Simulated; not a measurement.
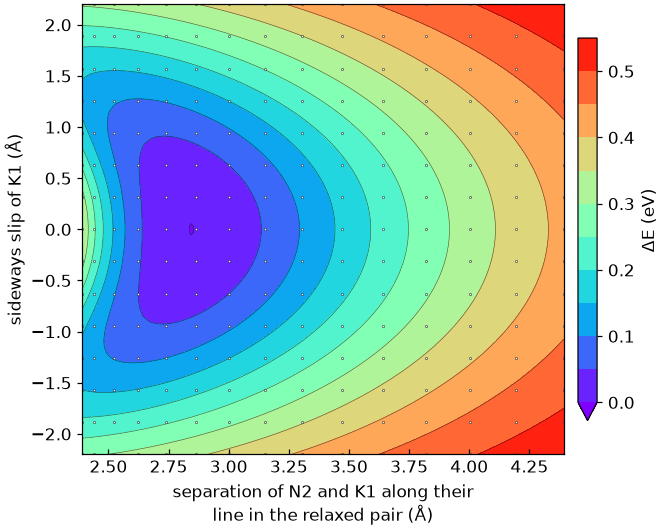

Energy landscape of H3KN, charge +1. Coordinates scanned: (1) separation of N2 and K1 along their line in the relaxed pair; (2) sideways slip of K1. Nothing is relaxed (both partners rigid). Grid: 15 × 15 points. Points are written as (first, second). All energies are given in eV relative to the lowest grid point. The calculation used an electronic-structure code, RHF/def2-TZVPD.

In the figure: filled contours, dots at the grid points. Between grid points the surface is interpolated. 

Describe this landscape.

The lowest grid point is at (2.865 Å, 0.000 Å). No other kind of well shows on this grid. The highest grid point, (4.392 Å, 2.200 Å), lies 0.538 eV above the lowest. Round the minimum the two coordinates are nearly uncoupled.

The input of one point:

```yaml
crystal:
  periodic: [false, false, false]
  atoms:
    - { symbol: K, position_ang: [-0.004898, 0.016632, -2.528806] }
    - { symbol: "N", position_ang: [0.000649, -0.002233, 0.336126] }
    - { symbol: H, position_ang: [0.925282, 0.034679, 0.723568] }
    - { symbol: H, position_ang: [-0.494709, 0.775553, 0.731208] }
    - { symbol: H, position_ang: [-0.426358, -0.824616, 0.720537] }
total_charge: 1
basis:
  gaussian: { orbitals: def2-TZVPD }
hamiltonian:
  xc: hf
output:
  forces: true
```

Each point was launched as `dft run input.yaml --threads 1 --pin off --max-ram 2560MiB --backend cpu --events-out ev --progress --plain --runs-dir out`. The whole map (225 points run) took 5.3 min on 1 thread of Arm Neoverse N1, on a shared host.
